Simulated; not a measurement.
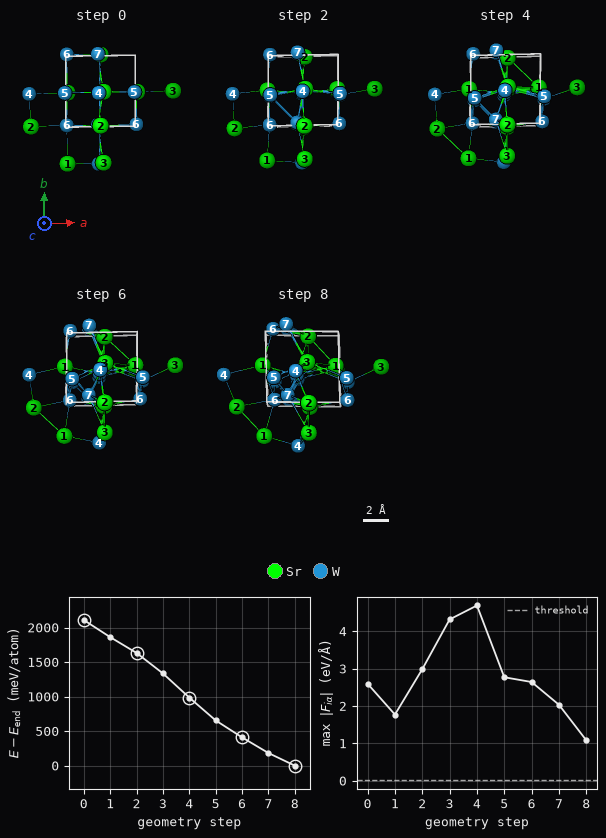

Frames of a relaxation of solid Sr3W4 (a generated structure, set up in P1) (coarse preliminary run), marked on the history of the run. Style: ball-and-stick. Shown: the cell of the calculation, reduced to other axes, along the c axis. Lengths and directions refer to the drawn axes.

These are results of an electronic-structure code, DFT PBE, scalar-relativistic, plane waves, PAW, not measurements. Settings: plane-wave cutoff 420 eV; k-point mesh 4 × 4 × 4; occupations gaussian; smearing width 0.1 eV; no spin polarisation; cell and atoms relaxed; force threshold 0.015 eV/Å; at most 120 steps.

> Describe the path.

The run was cut off at its time limit before the relaxation converged, so the last structure is only a point on the way. The largest move relative to the cell is that of W7, 1.28 Å along [−2 1 −1]. Largest moves by element: W 1.28 Å, Sr 0.74 Å. Cell: a 5.705 → 5.975 Å (+4.7 %), b 5.815 → 5.822 Å (+0.1 %), c 5.996 → 5.717 Å (−4.6 %), α 88.4° → 81.7°, β 89.4° → 90.9°, γ 89.2° → 91.6°. Volume −1.0 %. Some distances before and after: W5–W6 3.707 → 2.312 Å, W6–W7 3.848 → 2.511 Å, W5–W7 3.799 → 2.476 Å, W4–W7 3.676 → 2.406 Å. New near contacts form: Sr1–Sr2 (4.28 → 3.42 Å), Sr1–W7 (4.44 → 3.40 Å), Sr2–Sr3 (4.23 → 3.42 Å), W4–W7 (3.68 → 2.41 Å). Among the angles between lasting bonds that change: W7–Sr2–W7 171.4° → 111.0°, Sr2–W7–Sr2 171.4° → 111.0°, W5–Sr1–W5 171.6° → 124.3°. The space group stays P1 (No. 1). Over 8 geometry steps the energy falls by 2109 meV per atom. Largest force component: 2.6 eV/Å at the start, 1.1 eV/Å at the end. The pressure goes from 0.72 to 5.93 GPa. Cost: 5 min on 1 thread of Intel(R) Xeon(R) Platinum 8259CL CPU @ 2.50GHz (Skylake/Cascade Lake), on a shared host, peak memory 0.62 GiB. From step 0 to 2: W5 moves most (0.36 Å), volume −2.5 %, energy −477 meV per atom. From step 2 to 4: W5 moves most (0.37 Å), volume −2.8 %, energy −647 meV per atom. From step 4 to 6: W7 moves most (0.36 Å), energy −576 meV per atom. From step 6 to 8: W4 moves most (0.40 Å), volume +4.4 %, energy −410 meV per atom.

```
step  E − E(0), meV/atom  largest force component, eV/Å  pressure, GPa  volume, Å³/atom
   0                0.00                         2.5972           0.72           28.401
   1             -247.29                         1.7731          -0.05           28.028
   2             -476.56                         2.9866          -0.44           27.681
   3             -773.16                         4.3184          -0.39           27.283
   4            -1123.44                         4.6918           0.71           26.912
   5            -1453.93                         2.7712           3.96           26.603
   6            -1699.54                         2.6436           6.97           26.913
   7            -1926.29                         2.0344           7.27           27.233
   8            -2109.10                         1.0832           5.93           28.103
```
